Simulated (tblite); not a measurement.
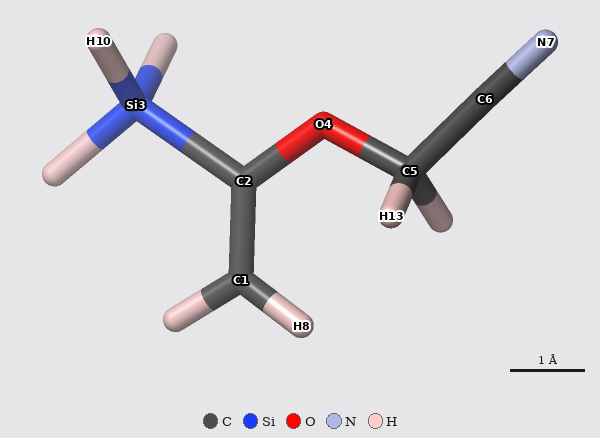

The starting structure (stick view, seen at a tilt; atoms are numbered from 1 in the order of the input). Bond lengths as drawn: C–C 1.33 to 1.46 Å, C–H 1.08 to 1.10 Å, C–N 1.17 Å, C–O 1.39 to 1.42 Å, C–Si 1.89 Å and H–Si 1.48 to 1.50 Å.

# C4H7NOSi: geometry relaxation (part 1 of 2)

System: C4H7NOSi, SMILES C=C([SiH3])OCC#N.
Method: GFN2-xTB geometry optimisation, gas phase (tblite 0.8.0).

## Log
```
step      E/eV     max force
  0    -564.95195    2.986
  1    -564.79651    9.111
  2    -565.01365    0.656
  3    -565.02298    0.377
  4    -565.03959    0.368
  5    -565.04313    0.238
  6    -565.04711    0.120
  7    -565.04873    0.116
  8    -565.05102    0.116
  9    -565.05274    0.102
 10    -565.05495    0.152
 11    -565.05716    0.166
 12    -565.05903    0.107
 13    -565.06019    0.081
 14    -565.06089    0.077
 15    -565.06136    0.073
 16    -565.06169    0.053
 17    -565.06200    0.051
 18    -565.06240    0.065
 19    -565.06304    0.109
 20    -565.06403    0.129
 21    -565.06521    0.105
 22    -565.06614    0.067
 23    -565.06669    0.048
 24    -565.06709    0.047
 25    -565.06744    0.046
 26    -565.06774    0.042
 27    -565.06796    0.047
 28    -565.06814    0.047
 29    -565.06833    0.043
 30    -565.06852    0.030
 31    -565.06864    0.026
 32    -565.06871    0.028
 33    -565.06878    0.030
 34    -565.06888    0.030
 35    -565.06901    0.027
 36    -565.06913    0.028
 37    -565.06921    0.023
 38    -565.06927    0.021
 39    -565.06932    0.019
 40    -565.06935    0.010
 41    -565.06936    0.007
```

## Trajectory as extended XYZ (Å, eV, eV/Å), 34 of the 42 frames kept, from step=0 to step=41
```
14
Properties=species:S:1:pos:R:3:forces:R:3 step=0 energy=-564.95195
C    -0.9820    0.2892   -1.3002   -0.1780   0.0430  -0.0040
C    -0.6443    0.0391   -0.0345    0.4100   0.0330  -0.3920
Si   -1.9459   -0.1601    1.3227   -0.5140  -0.0500   0.4540
O     0.6536   -0.1074    0.4318   -0.4780   0.0200   0.0970
C     1.7363    0.0070   -0.4803   -0.0130   0.1070   0.3570
C     3.0158   -0.1843    0.2041    1.9600  -0.2710   1.0810
N     4.0484   -0.3283    0.7259   -2.6480   0.3610  -1.3310
H    -0.2702    0.4151   -2.1014   -0.0110  -0.0100  -0.0240
H    -2.0288    0.3940   -1.5911    0.5550  -0.0830   0.2640
H    -1.8755   -1.5148    1.9216    0.0680   0.3180  -0.1650
H    -3.3062    0.0197    0.7154    0.5860  -0.0570   0.1440
H    -1.7611    0.8730    2.3702    0.0370  -0.2440  -0.2640
H     1.6331   -0.7485   -1.2627    0.1100  -0.1880  -0.2070
H     1.7262    1.0059   -0.9436    0.1180   0.0200  -0.0090
14
Properties=species:S:1:pos:R:3:forces:R:3 step=1 energy=-564.79651
C    -0.9845    0.2899   -1.3003    0.1900   0.0430  -0.1220
C    -0.6384    0.0396   -0.0401   -0.0450  -0.0150   0.0040
Si   -1.9532   -0.1608    1.3292   -0.1460  -0.0090   0.1180
O     0.6467   -0.1071    0.4332   -0.0890   0.0140   0.0600
C     1.7361    0.0085   -0.4752    0.3630  -0.1010   0.3740
C     3.0438   -0.1882    0.2196   -8.1240   1.1420  -3.9630
N     4.0106   -0.3231    0.7069    6.8600  -0.9690   3.4580
H    -0.2704    0.4149   -2.1017   -0.0440  -0.0080  -0.0150
H    -2.0209    0.3928   -1.5873    0.2260  -0.0510   0.1780
H    -1.8745   -1.5102    1.9192    0.0620   0.2040  -0.1020
H    -3.2979    0.0189    0.7174    0.4160  -0.0390   0.0910
H    -1.7606    0.8695    2.3664    0.0410  -0.1570  -0.1620
H     1.6347   -0.7512   -1.2656    0.1540  -0.0160   0.0200
H     1.7279    1.0062   -0.9438    0.1340  -0.0380   0.0620
14
Properties=species:S:1:pos:R:3:forces:R:3 step=2 energy=-565.01365
C    -0.9841    0.2901   -1.3008    0.2350   0.0310  -0.0840
C    -0.6378    0.0396   -0.0409   -0.1060  -0.0150   0.0310
Si   -1.9549   -0.1610    1.3306   -0.0690  -0.0050   0.0700
O     0.6454   -0.1070    0.4336   -0.1170   0.0120   0.0710
C     1.7375    0.0084   -0.4729   -0.1720  -0.0380   0.0420
C     3.0159   -0.1843    0.2062   -0.0120   0.0030   0.1320
N     4.0321   -0.3262    0.7177   -0.5830   0.0710  -0.2930
H    -0.2706    0.4149   -2.1018   -0.0270  -0.0040  -0.0360
H    -2.0188    0.3924   -1.5861    0.1610  -0.0430   0.1540
H    -1.8741   -1.5087    1.9184    0.0630   0.1710  -0.0880
H    -3.2950    0.0186    0.7181    0.3630  -0.0320   0.0680
H    -1.7603    0.8684    2.3652    0.0450  -0.1310  -0.1370
H     1.6356   -0.7517   -1.2660    0.1210   0.0070   0.0250
H     1.7287    1.0061   -0.9435    0.0990  -0.0280   0.0450
14
Properties=species:S:1:pos:R:3:forces:R:3 step=4 energy=-565.03959
C    -0.9708    0.2917   -1.3021   -0.0050   0.0150  -0.0600
C    -0.6440    0.0389   -0.0408    0.0440  -0.0240   0.1500
Si   -1.9574   -0.1613    1.3349    0.2720   0.0070  -0.1060
O     0.6356   -0.1063    0.4393   -0.0550  -0.0080   0.0180
C     1.7234    0.0068   -0.4692   -0.1980   0.0270  -0.0240
C     2.9928   -0.1814    0.2061   -0.3650   0.0210  -0.0430
N     4.0080   -0.3236    0.7058    0.1500  -0.0250   0.0910
H    -0.2692    0.4150   -2.1076    0.1030   0.0070  -0.0790
H    -2.0053    0.3890   -1.5742    0.0040  -0.0090   0.0300
H    -1.8688   -1.4969    1.9122    0.0740  -0.0790   0.0270
H    -3.2689    0.0165    0.7221   -0.0600   0.0210  -0.1000
H    -1.7563    0.8593    2.3557    0.0780   0.0590   0.0600
H     1.6444   -0.7520   -1.2646   -0.0150  -0.0190   0.0130
H     1.7359    1.0037   -0.9399   -0.0270   0.0060   0.0240
14
Properties=species:S:1:pos:R:3:forces:R:3 step=5 energy=-565.04313
C    -0.9681    0.2923   -1.3036    0.0160  -0.0270   0.1300
C    -0.6445    0.0384   -0.0383    0.0200   0.0290  -0.1110
Si   -1.9538   -0.1612    1.3341    0.2000   0.0050  -0.0710
O     0.6329   -0.1063    0.4406   -0.0100  -0.0160   0.0320
C     1.7176    0.0069   -0.4689   -0.1240   0.0210  -0.0080
C     2.9859   -0.1809    0.2069   -0.2380   0.0020   0.0050
N     4.0032   -0.3231    0.7037    0.0800  -0.0150   0.0650
H    -0.2676    0.4151   -2.1097    0.1040   0.0050  -0.0640
H    -2.0028    0.3883   -1.5716   -0.0270   0.0000  -0.0010
H    -1.8667   -1.4960    1.9115    0.0780  -0.0960   0.0350
H    -3.2650    0.0164    0.7213   -0.0670   0.0220  -0.1010
H    -1.7543    0.8585    2.3549    0.0830   0.0710   0.0720
H     1.6457   -0.7523   -1.2641   -0.0530  -0.0240   0.0050
H     1.7368    1.0034   -0.9389   -0.0620   0.0230   0.0120
14
Properties=species:S:1:pos:R:3:forces:R:3 step=6 energy=-565.04711
C    -0.9634    0.2924   -1.3025   -0.0410   0.0120  -0.0890
C    -0.6452    0.0385   -0.0386    0.0800   0.0190  -0.0600
Si   -1.9455   -0.1611    1.3321    0.0220   0.0010   0.0030
O     0.6291   -0.1066    0.4433    0.0100  -0.0160   0.0090
C     1.7075    0.0073   -0.4685    0.0250   0.0020   0.0210
C     2.9736   -0.1805    0.2093    0.0130  -0.0270   0.0830
N     3.9952   -0.3224    0.7006   -0.0840   0.0060   0.0040
H    -0.2635    0.4153   -2.1137    0.0350  -0.0080   0.0340
H    -1.9999    0.3872   -1.5678    0.0030   0.0040  -0.0200
H    -1.8620   -1.4963    1.9110    0.0830  -0.0820   0.0270
H    -3.2602    0.0167    0.7183   -0.0160   0.0140  -0.0700
H    -1.7498    0.8587    2.3550    0.0870   0.0590   0.0570
H     1.6466   -0.7532   -1.2634   -0.1070  -0.0180   0.0010
H     1.7367    1.0036   -0.9372   -0.1120   0.0370  -0.0020
14
Properties=species:S:1:pos:R:3:forces:R:3 step=7 energy=-565.04873
C    -0.9630    0.2926   -1.3040    0.0130  -0.0010  -0.0280
C    -0.6437    0.0388   -0.0392    0.0190   0.0290  -0.1110
Si   -1.9421   -0.1610    1.3312   -0.0510  -0.0020   0.0410
O     0.6284   -0.1070    0.4440    0.0220  -0.0120   0.0010
C     1.7051    0.0075   -0.4682    0.0520  -0.0050   0.0130
C     2.9700   -0.1809    0.2111    0.0680  -0.0250   0.0790
N     3.9928   -0.3222    0.7005   -0.1130   0.0070  -0.0010
H    -0.2616    0.4153   -2.1141    0.0180  -0.0080   0.0340
H    -1.9994    0.3871   -1.5674   -0.0110   0.0070  -0.0320
H    -1.8593   -1.4982    1.9116    0.0810  -0.0400   0.0080
H    -3.2600    0.0171    0.7160    0.0400   0.0060  -0.0410
H    -1.7471    0.8601    2.3563    0.0810   0.0260   0.0230
H     1.6447   -0.7538   -1.2632   -0.1070  -0.0040   0.0110
H     1.7346    1.0043   -0.9369   -0.1130   0.0230   0.0030
14
Properties=species:S:1:pos:R:3:forces:R:3 step=9 energy=-565.05274
C    -0.9606    0.2933   -1.3091    0.0270  -0.0070   0.0180
C    -0.6410    0.0407   -0.0447   -0.0960  -0.0030   0.0220
Si   -1.9363   -0.1611    1.3317   -0.0710  -0.0060   0.0600
O     0.6267   -0.1085    0.4457   -0.0240   0.0070  -0.0270
C     1.7003    0.0078   -0.4670    0.0150  -0.0030  -0.0140
C     2.9596   -0.1823    0.2176    0.0550   0.0090  -0.0320
N     3.9836   -0.3222    0.7025    0.0030  -0.0180   0.0820
H    -0.2552    0.4148   -2.1148    0.0030   0.0010  -0.0170
H    -1.9981    0.3870   -1.5680    0.0080   0.0140  -0.0600
H    -1.8470   -1.5039    1.9126    0.0650   0.0640  -0.0340
H    -3.2549    0.0183    0.7082    0.1010  -0.0070   0.0160
H    -1.7348    0.8639    2.3598    0.0560  -0.0520  -0.0530
H     1.6342   -0.7551   -1.2614   -0.0690   0.0250   0.0210
H     1.7227    1.0067   -0.9351   -0.0730  -0.0230   0.0160
14
Properties=species:S:1:pos:R:3:forces:R:3 step=10 energy=-565.05495
C    -0.9586    0.2936   -1.3124    0.0060  -0.0070   0.0410
C    -0.6417    0.0418   -0.0473   -0.1050  -0.0190   0.0780
Si   -1.9347   -0.1613    1.3338   -0.0070  -0.0050   0.0280
O     0.6248   -0.1092    0.4459   -0.0590   0.0110  -0.0110
C     1.6977    0.0080   -0.4666   -0.0340   0.0000  -0.0090
C     2.9544   -0.1829    0.2208    0.0120   0.0290  -0.0970
N     3.9775   -0.3226    0.7061    0.0770  -0.0310   0.1270
H    -0.2510    0.4145   -2.1157   -0.0070   0.0030  -0.0310
H    -1.9967    0.3874   -1.5701    0.0220   0.0170  -0.0750
H    -1.8371   -1.5056    1.9122    0.0510   0.0840  -0.0380
H    -3.2484    0.0188    0.7036    0.0700  -0.0080   0.0280
H    -1.7251    0.8648    2.3605    0.0410  -0.0670  -0.0630
H     1.6253   -0.7552   -1.2597   -0.0330   0.0240   0.0080
H     1.7129    1.0076   -0.9335   -0.0350  -0.0310   0.0130
14
Properties=species:S:1:pos:R:3:forces:R:3 step=11 energy=-565.05716
C    -0.9565    0.2938   -1.3151   -0.0180  -0.0040   0.0460
C    -0.6443    0.0425   -0.0488   -0.0740  -0.0260   0.0860
Si   -1.9332   -0.1615    1.3366    0.0580  -0.0010  -0.0150
O     0.6215   -0.1098    0.4462   -0.0710   0.0100   0.0220
C     1.6944    0.0081   -0.4661   -0.0660   0.0000   0.0090
C     2.9503   -0.1832    0.2228   -0.0150   0.0380  -0.1260
N     3.9714   -0.3236    0.7119    0.0930  -0.0330   0.1330
H    -0.2468    0.4142   -2.1171   -0.0230   0.0010  -0.0200
H    -1.9946    0.3881   -1.5736    0.0290   0.0190  -0.0840
H    -1.8257   -1.5058    1.9111    0.0370   0.0730  -0.0280
H    -3.2404    0.0192    0.6994    0.0150  -0.0050   0.0320
H    -1.7142    0.8644    2.3600    0.0280  -0.0580  -0.0490
H     1.6154   -0.7550   -1.2579    0.0030   0.0160  -0.0090
H     1.7020    1.0081   -0.9316    0.0050  -0.0270   0.0040
14
Properties=species:S:1:pos:R:3:forces:R:3 step=12 energy=-565.05903
C    -0.9551    0.2939   -1.3165   -0.0350   0.0000   0.0290
C    -0.6479    0.0428   -0.0490   -0.0150  -0.0220   0.0450
Si   -1.9314   -0.1618    1.3389    0.0850   0.0040  -0.0490
O     0.6175   -0.1101    0.4470   -0.0490   0.0030   0.0510
C     1.6907    0.0081   -0.4654   -0.0640  -0.0030   0.0270
C     2.9483   -0.1829    0.2228   -0.0140   0.0320  -0.1010
N     3.9664   -0.3248    0.7187    0.0360  -0.0220   0.0910
H    -0.2439    0.4139   -2.1183   -0.0360  -0.0040   0.0080
H    -1.9923    0.3891   -1.5786    0.0240   0.0190  -0.0820
H    -1.8151   -1.5045    1.9096    0.0270   0.0360  -0.0080
H    -3.2331    0.0194    0.6966   -0.0380  -0.0030   0.0320
H    -1.7042    0.8630    2.3586    0.0210  -0.0310  -0.0190
H     1.6068   -0.7545   -1.2565    0.0270   0.0070  -0.0190
H     1.6926    1.0079   -0.9300    0.0310  -0.0160  -0.0040
14
Properties=species:S:1:pos:R:3:forces:R:3 step=14 energy=-565.06089
C    -0.9554    0.2939   -1.3164   -0.0200   0.0050  -0.0120
C    -0.6516    0.0421   -0.0482    0.0440  -0.0020  -0.0350
Si   -1.9274   -0.1618    1.3389    0.0120   0.0060  -0.0360
O     0.6125   -0.1103    0.4500    0.0200  -0.0040   0.0290
C     1.6858    0.0078   -0.4635    0.0000  -0.0050   0.0170
C     2.9488   -0.1814    0.2191    0.0030   0.0010   0.0050
N     3.9614   -0.3266    0.7278   -0.0770   0.0050  -0.0050
H    -0.2438    0.4134   -2.1184   -0.0220  -0.0070   0.0260
H    -1.9896    0.3910   -1.5873   -0.0060   0.0130  -0.0490
H    -1.8048   -1.5016    1.9079    0.0220  -0.0140   0.0130
H    -3.2286    0.0194    0.6964   -0.0510  -0.0030   0.0400
H    -1.6947    0.8601    2.3564    0.0210   0.0060   0.0150
H     1.6007   -0.7534   -1.2562    0.0250   0.0030  -0.0040
H     1.6860    1.0070   -0.9289    0.0290  -0.0040  -0.0020
14
Properties=species:S:1:pos:R:3:forces:R:3 step=15 energy=-565.06136
C    -0.9561    0.2940   -1.3164   -0.0050   0.0030  -0.0180
C    -0.6515    0.0418   -0.0486    0.0300   0.0040  -0.0360
Si   -1.9259   -0.1617    1.3377   -0.0240   0.0020  -0.0090
O     0.6118   -0.1104    0.4515    0.0310  -0.0020  -0.0050
C     1.6845    0.0076   -0.4626    0.0210  -0.0010  -0.0030
C     2.9487   -0.1809    0.2177   -0.0050  -0.0090   0.0340
N     3.9591   -0.3270    0.7303   -0.0710   0.0080  -0.0150
H    -0.2446    0.4131   -2.1177   -0.0030  -0.0040   0.0100
H    -1.9892    0.3918   -1.5908   -0.0140   0.0090  -0.0300
H    -1.8021   -1.5011    1.9079    0.0210  -0.0120   0.0100
H    -3.2293    0.0192    0.6976   -0.0350  -0.0050   0.0450
H    -1.6922    0.8595    2.3562    0.0200   0.0050   0.0110
H     1.6003   -0.7530   -1.2563    0.0160   0.0030   0.0050
H     1.6856    1.0065   -0.9287    0.0190  -0.0020   0.0020
14
Properties=species:S:1:pos:R:3:forces:R:3 step=16 energy=-565.06169
C    -0.9567    0.2942   -1.3168    0.0050   0.0010  -0.0170
C    -0.6509    0.0417   -0.0494    0.0020   0.0050  -0.0200
Si   -1.9250   -0.1615    1.3367   -0.0360  -0.0010   0.0130
O     0.6118   -0.1105    0.4524    0.0210   0.0020  -0.0330
C     1.6838    0.0075   -0.4621    0.0240   0.0030  -0.0200
C     2.9478   -0.1806    0.2172   -0.0170  -0.0120   0.0420
N     3.9566   -0.3272    0.7321   -0.0360   0.0050  -0.0030
H    -0.2449    0.4128   -2.1172    0.0140   0.0000  -0.0100
H    -1.9891    0.3926   -1.5938   -0.0120   0.0050  -0.0120
H    -1.7996   -1.5011    1.9080    0.0180  -0.0020   0.0040
H    -3.2304    0.0191    0.6992   -0.0220  -0.0070   0.0480
H    -1.6899    0.8591    2.3563    0.0170  -0.0020   0.0010
H     1.6002   -0.7527   -1.2562    0.0100   0.0000   0.0060
H     1.6856    1.0062   -0.9286    0.0120   0.0020   0.0020
14
Properties=species:S:1:pos:R:3:forces:R:3 step=17 energy=-565.06200
C    -0.9571    0.2943   -1.3176    0.0100   0.0000  -0.0130
C    -0.6504    0.0416   -0.0504   -0.0270   0.0050  -0.0020
Si   -1.9246   -0.1614    1.3360   -0.0280  -0.0050   0.0250
O     0.6119   -0.1105    0.4527   -0.0020   0.0050  -0.0490
C     1.6833    0.0075   -0.4620    0.0150   0.0070  -0.0290
C     2.9461   -0.1806    0.2175   -0.0240  -0.0110   0.0380
N     3.9538   -0.3274    0.7340    0.0060  -0.0010   0.0170
H    -0.2448    0.4126   -2.1170    0.0240   0.0030  -0.0250
H    -1.9891    0.3934   -1.5968   -0.0040   0.0010   0.0020
H    -1.7965   -1.5011    1.9082    0.0140   0.0080  -0.0020
H    -3.2316    0.0188    0.7013   -0.0160  -0.0070   0.0480
H    -1.6870    0.8588    2.3564    0.0130  -0.0080  -0.0080
H     1.5999   -0.7525   -1.2560    0.0080  -0.0050   0.0000
H     1.6854    1.0060   -0.9283    0.0100   0.0090  -0.0020
14
Properties=species:S:1:pos:R:3:forces:R:3 step=19 energy=-565.06304
C    -0.9577    0.2949   -1.3216    0.0090   0.0000  -0.0130
C    -0.6513    0.0419   -0.0542   -0.0760   0.0060   0.0180
Si   -1.9244   -0.1615    1.3358    0.0260  -0.0080   0.0240
O     0.6110   -0.1105    0.4501   -0.0720   0.0090  -0.0480
C     1.6820    0.0079   -0.4634   -0.0220   0.0080  -0.0210
C     2.9393   -0.1812    0.2214   -0.0170  -0.0040   0.0140
N     3.9439   -0.3282    0.7424    0.0880  -0.0150   0.0630
H    -0.2425    0.4119   -2.1184    0.0280   0.0060  -0.0380
H    -1.9888    0.3961   -1.6072    0.0230  -0.0080   0.0350
H    -1.7844   -1.5004    1.9084    0.0010   0.0130  -0.0090
H    -3.2365    0.0175    0.7122   -0.0110  -0.0070   0.0420
H    -1.6757    0.8570    2.3560    0.0020  -0.0090  -0.0150
H     1.5993   -0.7524   -1.2558    0.0100  -0.0190  -0.0310
H     1.6850    1.0064   -0.9278    0.0120   0.0270  -0.0210
14
Properties=species:S:1:pos:R:3:forces:R:3 step=20 energy=-565.06403
C    -0.9581    0.2955   -1.3260    0.0020   0.0030  -0.0220
C    -0.6543    0.0424   -0.0579   -0.0840   0.0100   0.0070
Si   -1.9242   -0.1617    1.3362    0.0600  -0.0060   0.0110
O     0.6085   -0.1102    0.4460   -0.1050   0.0080  -0.0270
C     1.6807    0.0084   -0.4655   -0.0380   0.0030   0.0010
C     2.9333   -0.1821    0.2263    0.0040   0.0010  -0.0010
N     3.9353   -0.3291    0.7518    0.1020  -0.0200   0.0760
H    -0.2398    0.4114   -2.1206    0.0200   0.0060  -0.0300
H    -1.9879    0.3987   -1.6166    0.0310  -0.0130   0.0500
H    -1.7726   -1.4992    1.9084   -0.0080   0.0030  -0.0090
H    -3.2421    0.0158    0.7250   -0.0050  -0.0070   0.0350
H    -1.6646    0.8548    2.3551   -0.0060   0.0020  -0.0100
H     1.5995   -0.7527   -1.2565    0.0140  -0.0190  -0.0480
H     1.6857    1.0075   -0.9280    0.0130   0.0280  -0.0330
14
Properties=species:S:1:pos:R:3:forces:R:3 step=21 energy=-565.06521
C    -0.9586    0.2964   -1.3319   -0.0070   0.0070  -0.0340
C    -0.6595    0.0432   -0.0629   -0.0650   0.0140  -0.0190
Si   -1.9236   -0.1621    1.3370    0.0760  -0.0020  -0.0070
O     0.6037   -0.1095    0.4401   -0.1050   0.0060   0.0020
C     1.6788    0.0091   -0.4682   -0.0380  -0.0060   0.0300
C     2.9267   -0.1834    0.2329    0.0290   0.0060  -0.0100
N     3.9256   -0.3306    0.7646    0.0730  -0.0180   0.0660
H    -0.2362    0.4109   -2.1238    0.0080   0.0050  -0.0150
H    -1.9866    0.4017   -1.6276    0.0210  -0.0150   0.0520
H    -1.7583   -1.4975    1.9083   -0.0170  -0.0150  -0.0070
H    -3.2496    0.0133    0.7427    0.0090  -0.0080   0.0280
H    -1.6512    0.8520    2.3538   -0.0110   0.0190   0.0010
H     1.6007   -0.7533   -1.2583    0.0170  -0.0040  -0.0510
H     1.6876    1.0093   -0.9289    0.0110   0.0120  -0.0350
14
Properties=species:S:1:pos:R:3:forces:R:3 step=22 energy=-565.06614
C    -0.9591    0.2972   -1.3373   -0.0130   0.0100  -0.0390
C    -0.6649    0.0442   -0.0674   -0.0250   0.0160  -0.0430
Si   -1.9224   -0.1625    1.3377    0.0610   0.0020  -0.0150
O     0.5982   -0.1088    0.4351   -0.0640   0.0020   0.0190
C     1.6771    0.0096   -0.4699   -0.0200  -0.0120   0.0440
C     2.9223   -0.1844    0.2383    0.0410   0.0070  -0.0070
N     3.9188   -0.3319    0.7755    0.0160  -0.0110   0.0360
H    -0.2333    0.4105   -2.1267   -0.0030   0.0040  -0.0040
H    -1.9853    0.4038   -1.6353   -0.0090  -0.0120   0.0360
H    -1.7477   -1.4963    1.9081   -0.0200  -0.0300  -0.0050
H    -3.2558    0.0111    0.7582    0.0260  -0.0100   0.0230
H    -1.6412    0.8501    2.3526   -0.0110   0.0330   0.0090
H     1.6026   -0.7538   -1.2607    0.0160   0.0180  -0.0310
H     1.6900    1.0108   -0.9304    0.0050  -0.0170  -0.0230
```

Cost: the GFN2-xTB geometry optimisation behind this (14 atoms in its input) took 0.25 s on one thread of Arm Neoverse V1, with a peak memory of 0.18 GiB. The host was shared, so the time is rough.
